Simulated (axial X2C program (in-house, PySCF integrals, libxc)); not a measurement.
## Relativistic diatomic calculation for WS⁻

System: WS⁻, single determinant with Ω = 1/2.
Method: HF, two-component X2C with atomic mean-field Coulomb and Gaunt terms, W dyall-acv3z, S dyall-av3z (cores contracted) (axial X2C program (in-house, PySCF integrals, libxc)).

## The input
```
{"zs": [74, 16], "q": -1, "bas": ["dyall-acv3z", "dyall-av3z"], "levels": ["PBE0", "HF", "BHandHLYP"], "cc": true, "r0": 2.14, "thr": -1.0, "nmax": 90, "npts": 10, "nst": 2, "ntry": 6}
```

The line is the task of a batch: nuclear charges, charge, bases, the levels to run, a first guess of the distance and further settings. This report covers HF with spin-orbit coupling. The log is that of the reference distance 2.154 Å.

The run was one of a batch that the task file lists, launched with:
```bash
python <driver script> task.json out
```

## Log
```
two-component X2C + atomic mean field  HF
basis functions 256  fitting functions 1250  grid points 5081
iter        total energy     max residual
   1     -16535.714595134     8.49e-01
   2     -16535.768739382     1.87e-02
   3     -16535.774057483     1.78e-02
   4     -16535.776675837     2.97e-03
   5     -16535.778339394     2.32e-03
   6     -16535.779543675     2.17e-03
   7     -16535.780483612     1.32e-03
   8     -16535.781095730     5.78e-04
   9     -16535.781259612     4.85e-04
  10     -16535.781328447     3.22e-04
  11     -16535.781365912     2.20e-04
  12     -16535.781384318     1.22e-04
  13     -16535.781389614     7.80e-05
  14     -16535.781391269     2.90e-05
  15     -16535.781391593     1.88e-05
  16     -16535.781391738     8.98e-06
  17     -16535.781391794     6.65e-06
  18     -16535.781391808     4.37e-06
  19     -16535.781391813     2.65e-06
  20     -16535.781391814     1.54e-06
converged
one-electron -23282.89081820  Coulomb 6819.13164918  exact exchange -348.83025112  xc functional 0.00000000  nuclear repulsion 290.87549570  atomic mean-field constant -14.06746738
```

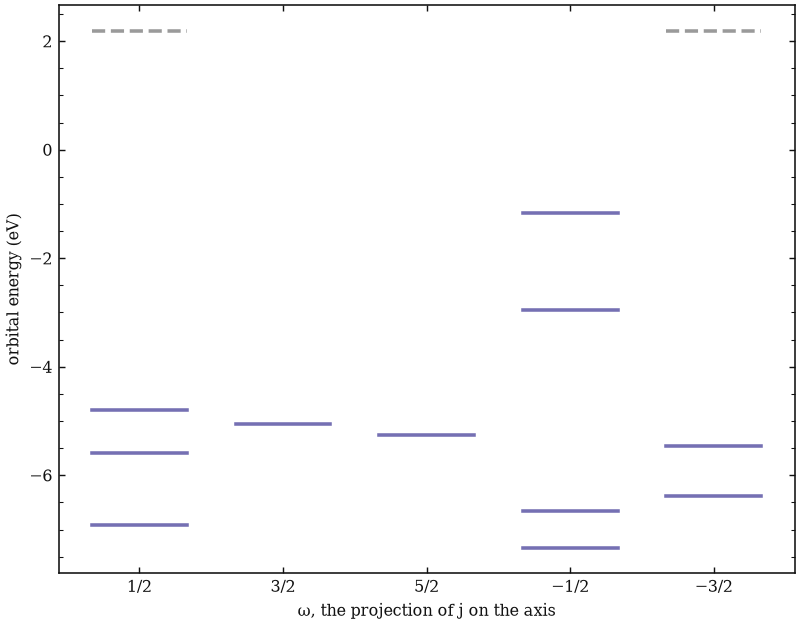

Fig. 1: Orbital energies near the frontier at 2.15 Å, filled (solid) and empty (dashed). The highest filled spinor (−1/2; 54 % W s, 32 % W p) lies at −1.17 eV, the lowest empty one (1/2; 100 % W p) at 2.18 eV.

## What the run reported

- outcome: not converged in a step after the SCF shown
- hardware: 1 CPU thread, shared host
- wall time: 4.7 s

## Diagnosis

The SCF whose log is shown converged, but a later step did not. The run therefore gave no full result. Hartree–Fock lacks correlation, so it usually binds too weakly.
